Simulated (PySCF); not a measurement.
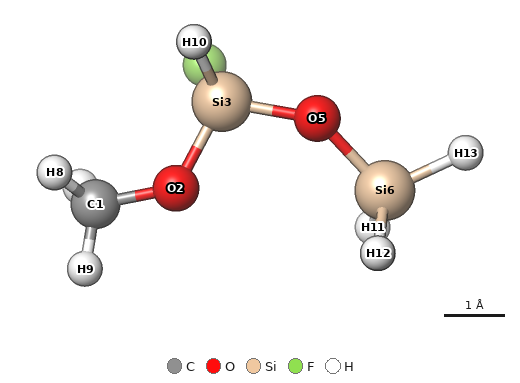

The input geometry of the first run (ball-and-stick view, seen on its broad side; atoms are numbered from 1 in the order of the input).

**CH7FO2Si2: one change and its effect**

System: CH7FO2Si2.
Method of the first run: GIAO PBE0/6-31G* NMR shielding, non-relativistic, gas phase (PySCF 2.14.0).

The geometry comes from this level: PBE0-D3(BJ)/def2-SVP. Text and figures count atoms from 1; the logs count them from 0 in places.

## The input, the first run
```
{"job": {"kind": "nmr", "xc": "PBE0", "basis": "6-31G*", "pop": true}, "charge": 0, "multiplicity": 1}
C     -2.445021    -0.763017    -0.203764
O     -1.134820    -0.335772     0.059597
Si    -0.479821     1.121214    -0.316517
F     -0.769545     1.412504    -1.881892
O      1.125115     1.011121    -0.058857
Si     2.350077    -0.123286    -0.070569
H     -2.687653    -0.696117    -1.278076
H     -3.190239    -0.171279     0.357409
H     -2.541484    -1.812962     0.108001
H     -1.051729     2.247474     0.445875
H      2.233593    -0.997788    -1.273438
H      2.280430    -0.956431     1.163629
H      3.642207     0.614950    -0.107426
```

The first line tells a small driver script what to run in PySCF; the rest is the geometry in Å.

Command:
```bash
OMP_NUM_THREADS=1 python <driver script> task.json out
```

Hardware: 1 CPU thread, shared host.

## Output (the first run)
```
coarse grid: 11936 points
cycle   1  E = -871.0431393203  dE =  5.147e-01  |g| = 9.908e-01  |ddm| = 3.185e+00
cycle   2  E = -870.8132036815  dE =  2.299e-01  |g| = 1.487e+00  |ddm| = 1.755e+00
cycle   3  E = -871.2202713529  dE = -4.071e-01  |g| = 8.235e-02  |ddm| = 1.112e+00
cycle   4  E = -871.2210099156  dE = -7.386e-04  |g| = 6.005e-02  |ddm| = 9.728e-02
cycle   5  E = -871.2216297792  dE = -6.199e-04  |g| = 6.098e-03  |ddm| = 4.084e-02
cycle   6  E = -871.2216368126  dE = -7.033e-06  |g| = 2.457e-03  |ddm| = 6.498e-03
final grid: 106688 points
cycle   7  E = -871.1686125265  dE = -6.858e-06  |g| = 7.163e-03  |ddm| = 1.119e-02
cycle   8  E = -871.1686009882  dE =  1.154e-05  |g| = 1.063e-02  |ddm| = 1.132e-02
cycle   9  E = -871.1686223752  dE = -2.139e-05  |g| = 7.265e-04  |ddm| = 6.921e-03
cycle  10  E = -871.1686224844  dE = -1.092e-07  |g| = 1.152e-04  |ddm| = 5.457e-04
cycle  11  E = -871.1686224864  dE = -1.987e-09  |g| = 5.072e-05  |ddm| = 1.142e-04
cycle  12  E = -871.1686224869  dE = -4.500e-10  |g| = 1.496e-05  |ddm| = 4.925e-05
converged SCF energy = -871.1686224869

GIAO shielding tensors (ppm)
atom      isotropic    diamagn.    paramagn.     s11        s22        s33       span
  0 C      145.536     240.627     -95.091    120.275    124.651    191.682     71.408
  1 O      299.992     396.364     -96.373    237.911    309.421    352.643    114.731
  2 Si     459.805     880.697    -420.892    442.979    465.269    471.167     28.188
  3 F      321.628     469.566    -147.938    275.762    290.086    399.037    123.275
  4 O      290.374     394.269    -103.895    254.933    295.321    320.869     65.936
  5 Si     426.803     880.201    -453.398    391.669    400.059    488.680     97.011
  6 H       28.227      27.725       0.501     23.630     26.646     34.404     10.774
  7 H       28.344      27.434       0.911     24.175     26.160     34.697     10.522
  8 H       28.405      28.150       0.255     24.225     26.486     34.504     10.279
  9 H       27.140      29.668      -2.528     23.757     24.127     33.536      9.779
 10 H       26.565      29.896      -3.331     23.097     25.430     31.166      8.069
 11 H       26.659      29.905      -3.246     23.241     25.300     31.436      8.195
 12 H       26.791      28.105      -1.315     23.425     25.010     31.937      8.512
```

The input of the second run differs as follows (lines with − go, lines with + come):
```diff
-"basis": "6-31G*"
+"basis": "pcSseg-2"
```

Predict how the results change.

The total energy of the second run is 140.6 kcal/mol lower, which measures the change of settings and not a stability. The HOMO goes from −8.48 to −8.76 eV. The LUMO goes from 0.51 to 0.01 eV. The dipole moment goes from 1.45 to 1.49 D. Of all shieldings, the largest change is that of Si3, by −53.5 ppm. The SCF takes 13 iterations against 12. The basis functions go from 106 to 328.

## Output (the second run)
```
coarse grid: 11936 points
cycle   1  E = -871.2082437670  dE =  4.772e-01  |g| = 1.058e+00  |ddm| = 2.591e+00
cycle   2  E = -870.9232916122  dE =  2.850e-01  |g| = 1.647e+00  |ddm| = 1.284e+00
cycle   3  E = -871.3901367100  dE = -4.668e-01  |g| = 9.747e-02  |ddm| = 8.647e-01
cycle   4  E = -871.3911722890  dE = -1.036e-03  |g| = 6.827e-02  |ddm| = 7.686e-02
cycle   5  E = -871.3918752083  dE = -7.029e-04  |g| = 1.146e-02  |ddm| = 3.055e-02
cycle   6  E = -871.3918928120  dE = -1.760e-05  |g| = 2.472e-03  |ddm| = 6.357e-03
cycle   7  E = -871.3918937862  dE = -9.743e-07  |g| = 9.937e-04  |ddm| = 1.555e-03
final grid: 106688 points
cycle   8  E = -871.3926788792  dE = -5.771e-05  |g| = 9.412e-03  |ddm| = 2.235e-02
cycle   9  E = -871.3926616085  dE =  1.727e-05  |g| = 1.375e-02  |ddm| = 9.398e-03
cycle  10  E = -871.3926938345  dE = -3.223e-05  |g| = 1.143e-03  |ddm| = 5.991e-03
cycle  11  E = -871.3926940921  dE = -2.576e-07  |g| = 2.265e-04  |ddm| = 7.208e-04
cycle  12  E = -871.3926941023  dE = -1.023e-08  |g| = 6.199e-05  |ddm| = 1.412e-04
cycle  13  E = -871.3926941028  dE = -4.791e-10  |g| = 2.611e-05  |ddm| = 4.036e-05
converged SCF energy = -871.3926941028

GIAO shielding tensors (ppm)
atom      isotropic    diamagn.    paramagn.     s11        s22        s33       span
  0 C      131.785     235.239    -103.454    103.964    107.039    184.351     80.388
  1 O      288.229     399.280    -111.051    220.016    300.624    344.047    124.031
  2 Si     406.279     877.008    -470.729    384.159    412.849    421.829     37.670
  3 F      313.859     468.449    -154.590    265.679    283.429    392.469    126.789
  4 O      277.261     396.080    -118.819    245.251    276.685    309.846     64.595
  5 Si     380.367     877.338    -496.970    339.082    348.825    453.194    114.112
  6 H       27.516      27.964      -0.448     23.152     25.865     33.532     10.380
  7 H       27.633      27.391       0.242     23.677     25.214     34.009     10.332
  8 H       27.631      28.134      -0.503     23.623     25.494     33.776     10.153
  9 H       26.561      29.045      -2.485     23.368     23.847     32.468      9.099
 10 H       26.113      29.310      -3.197     22.921     24.845     30.574      7.653
 11 H       26.189      29.341      -3.152     23.067     24.673     30.827      7.760
 12 H       26.286      27.933      -1.647     23.233     24.405     31.222      7.989
```

## The two runs side by side

```csv
quantity,the first run,the second run
outcome,converged,converged
total energy (hartree),−871.168622,−871.392694
HOMO (eV),−8.48,−8.76
LUMO (eV),0.51,0.01
dipole moment (D),1.45,1.49
shielding of C1 (ppm),145.5,131.8
shielding of O2 (ppm),300.0,288.2
shielding of Si3 (ppm),459.8,406.3
shielding of F4 (ppm),321.6,313.9
shielding of O5 (ppm),290.4,277.3
shielding of Si6 (ppm),426.8,380.4
shielding of H9 (ppm),28.4,27.6
SCF iterations,12,13
basis functions,106,328
wall time (shared host),8.5 s,45 s
```

Hardware used for the timed runs behind this: one thread of Arm Neoverse V2. The machines were shared with other jobs.
